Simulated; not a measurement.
# Simulated STM of Cu(110) with every second atom of each close-packed row removed, part 3 of 3

Aim: Tersoff-Hamann images and vacuum spectra of Cu(110) with every second atom of each close-packed row removed.

Plane-wave DFT, LDA, built-in PAW (the session's first sound run).

So far, work function, upper face (eV): step 2 (relaxing the slab) 4.72; step 3 (band densities for the images) 4.76.

**5. The same run with other settings: efield.ramp_width = 0.15**

Level of this step: plane-wave DFT, LDA, built-in PAW; Tersoff-Hamann images.

Another changed input: it repeats the earlier run that gave the images with efield.ramp_width from 0.06 to 0.15; its output block differs too.

Contents of input.yaml:

```yaml
crystal:
  lattice:
    - [3.61, 0.0, 0.0]
    - [0.0, 5.1053109602, 0.0]
    - [0.0, 0.0, 22.1053109602]
  atoms:
    - { symbol: Cu, position: [0.0, 0.0, 0.384522978] }
    - { symbol: Cu, position: [0.0, 0.5, 0.384522978] }
    - { symbol: Cu, position: [0.5, 0.25, 0.442261489] }
    - { symbol: Cu, position: [0.5, 0.75, 0.442261489] }
    - { symbol: Cu, position: [0.0, 0.0, 0.4936729445] }
    - { symbol: Cu, position: [0.0, 0.5, 0.4995315179] }
    - { symbol: Cu, position: [0.5, 0.2479856998, 0.5512029644] }
    - { symbol: Cu, position: [0.5, 0.7520143002, 0.5512029644] }
    - { symbol: Cu, position: [0.0, 0.0, 0.5978536769] }
kpoints:
  mp_grid: { grid: [16, 12, 1] }
hamiltonian:
  xc: lda
scf:
  occupations: { method: fermi_dirac, width: 0.05 }
  convergence: { dr2_threshold: 1.0e-09 }
  n_extra_bands: 20
efield:
  axis: 3
  dipole_correction: true
  ramp_position: 0.97
  ramp_width: 0.15
output:
  band_densities: [{ e_range: [-0.5, 0] }, { e_range: [0, 0.5] }]
  write_potential: true
  write_density: true
  volumetric_format: npy
```

Run with:

```console
$ dft run input.yaml --threads 4 --pin off --max-ram 6144MiB --backend cpu --events-out ev --progress --plain --runs-dir out
```

Numbers of over 12 decimals in the logs are rounded to 6 here.

Output:

```text
[...]
Crystal: 9 atoms, lattice volume = 407.405 Å³
Basis set: ecut = 420 eV, 7957 PW (Γ)
Bands: 106, of which v1, the nominal top of the filled ones, is band 86 counted from 1 (85 counted from 0)
Symmetry: 4 space group operations
[...]
k-points: 63 of 192
[...]
SCF iter   1: F=—  HF=-58996.102456 eV  |F-HF|=—  |Δ(HF+E_count)|=         —  Δρ=1.14e-2  dr2=3.82e-1  ethr=1.77e-3  p=0.002 e·Å  D=1.07e-3 V/Å  ΔV_dip=-0.02 eV  dr2_dipole=1.65e-3  V_vac-E_F(+/−)=4.59/4.61 eV  ⟨swp⟩=8.2  Hψ=30091  notcnv=0  defer=379
[...]
SCF iter  14: F=-58996.036598 eV  HF=-58996.036598 eV  |F-HF|=1.68e-9  |Δ(HF+E_count)|=   5.30e-9  Δρ=3.02e-7  dr2=2.03e-10  ethr=1.00e-12  p=0.005 e·Å  D=2.32e-3 V/Å  ΔV_dip=-0.05 eV  dr2_dipole=2.14e-12  V_vac-E_F(+/−)=4.76/4.81 eV  ⟨swp⟩=16.2  Hψ=28734  notcnv=0
the search or the solves at the SCF's close seem to have found levels that the self-consistency loop had missed (the run counts 1). By its estimate they hold under 1e-12 electrons; where the run keeps them, the occupations were computed again with them
SCF 1 converged in 14 iterations: F = -58996.036598 eV  dr2 = 2.03e-10
[...]
SCF converged after 14 iterations
Free energy (F): -58996.036598 eV
[...]
Internal energy: -58996.010261 eV  (E = F + TS)
E sigma→0 (E₀):  -58996.023430 eV
Entropy (-TS):   -0.026337 eV (-2.926 meV/atom)
Fermi energy:    0.751407 eV
Dipole field:    D = 0.002326 V/Å  (p = 0.005236 e·Å, saw-weighted, corrected)
Work function:   Φ+ = 4.7596 eV   Φ− = 4.8110 eV
[...]
--- Band table (eV; the first three rows and the last of 63) ---
  k-point 0: bands = [... 82 lower, -0.4473, -0.1202, 0.7758, 0.7905, 1.8466, 2.0626, 2.1716, 3.5008, ... 16 higher]
  k-point 1: bands = [... 82 lower, -0.4571, -0.1159, 0.1885, 1.1667, 1.5332, 2.1267, 2.7396, 3.5844, ... 16 higher]
  k-point 2: bands = [... 82 lower, -0.4756, -0.3038, -0.0638, 0.4622, 2.1172, 2.4994, 2.8200, 3.8253, ... 16 higher]
  k-point 62: bands = [... 82 lower, -0.3019, -0.2277, -0.1947, 0.8654, 1.1164, 1.3786, 1.7558, 3.2816, ... 16 higher]
--- Band densities, each state counted as filled ---
  window                                       electrons  max residual (eV)  cut levels
  e_range: [-0.5, 0]                            1.614583             4.4e-6           0
  e_range: [0, 0.5]                             1.447917             3.4e-5           0
```

Run time: 2.3 min. Hardware: 4 threads of Arm Neoverse V1, shared host; peak memory 2.9 GiB; 9.3 min of CPU time.

Numbers from this step:

```
dipole along the normal        : 0.005236 e·Å
step between the vacuum levels : -0.05140 eV
```

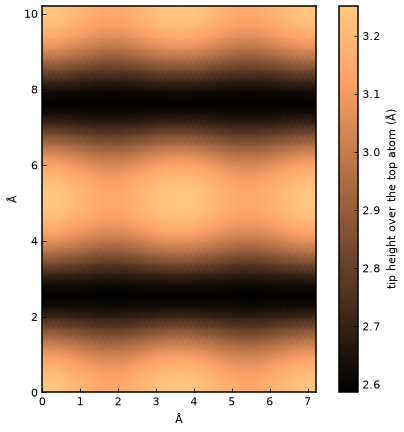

Tip height over the top atom over a1 and a2. Constant current at the density 8.578e-05 e/Å^3, sample bias -0.5 V. The cell is repeated, with its origin at the lower left corner.

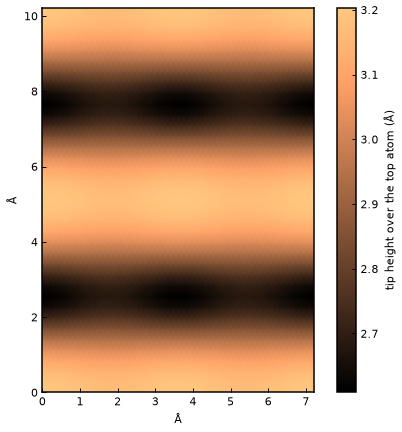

Tip height over the top atom over a1 and a2. Constant current at the density 4.689e-05 e/Å^3, sample bias +0.5 V. The cell is repeated, with its origin at the lower left corner.

```
                                    quantity  this run  earlier run  difference
              work function, upper face (eV)     4.760        4.760      3.9e-5
              work function, lower face (eV)     4.811        4.811     -6.2e-5
               dipole along the normal (e·Å)  0.005236     0.005245     -8.7e-6
              decay constant at -0.5 V (Å⁻¹)     1.222        1.222      1.9e-6
corrugation at -0.5 V, setpoint from 3 Å (Å)    0.6685       0.6685     -6.3e-7
              decay constant at +0.5 V (Å⁻¹)     1.240        1.240      1.7e-6
corrugation at +0.5 V, setpoint from 3 Å (Å)    0.5944       0.5944     -5.8e-7
```

Nothing in the table moves by 0.01 in its unit (for the dipole 0.5 % and 5e-5 e·Å).

**6. Results**

- work function: 4.76 eV
- filled states, sample bias -0.1 V, setpoint the mean density at 3 Å: corrugation 0.48 Å, highest over Cu
- filled states, sample bias -0.1 V, setpoint the mean density at 4.5 Å: corrugation 0.22 Å, highest 1.4 Å off the nearest upper atom (Cu)
- filled states, sample bias -0.5 V, setpoint the mean density at 3 Å: corrugation 0.67 Å, highest over Cu
- filled states, sample bias -0.5 V, setpoint the mean density at 4.5 Å: corrugation 0.41 Å, highest over Cu
- filled states, sample bias -1 V, setpoint the mean density at 3 Å: corrugation 0.67 Å, highest over Cu
- filled states, sample bias -1 V, setpoint the mean density at 4.5 Å: corrugation 0.36 Å, highest over Cu
- empty states, sample bias +0.1 V, setpoint the mean density at 3 Å: corrugation 0.93 Å, highest over Cu
- empty states, sample bias +0.1 V, setpoint the mean density at 4.5 Å: corrugation 0.64 Å, highest 1.3 Å off the nearest upper atom (Cu)
- empty states, sample bias +0.5 V, setpoint the mean density at 3 Å: corrugation 0.59 Å, highest over Cu
- empty states, sample bias +0.5 V, setpoint the mean density at 4.5 Å: corrugation 0.39 Å, highest 1.3 Å off the nearest upper atom (Cu)
- empty states, sample bias +1 V, setpoint the mean density at 3 Å: corrugation 0.57 Å, highest over Cu
- empty states, sample bias +1 V, setpoint the mean density at 4.5 Å: corrugation 0.40 Å, highest 1.3 Å off the nearest upper atom (Cu)

The bright spots lie over Cu or, by bias and height, over a site between the upper atoms in the filled states and over Cu or, by bias and height, over a site between the upper atoms in the empty states, with corrugations from 0.22 to 0.93 Å. Between 3 and 5 Å the density falls as exp(−2κz) with κ from 1.22 to 1.25 Å⁻¹, so the current drops by a factor of 11 to 12 per ångström. Windows of 0.1 eV or less hold few states of the mesh, so their images are sensitive to sampling. The Tersoff-Hamann model takes an s-wave tip and leaves out forces between tip and sample. The in-plane cell was held at the value typed in, not relaxed.

[Logs are printed without paths, hosts, clocks, repeated set-up lines and the standing remarks that a program may print on its own settings, such as how far it seeks lower states.]

[Hosts, paths, dates, database ids (printed as entryN), source tags and the programs' standing remarks are cut or masked in the printed files.]
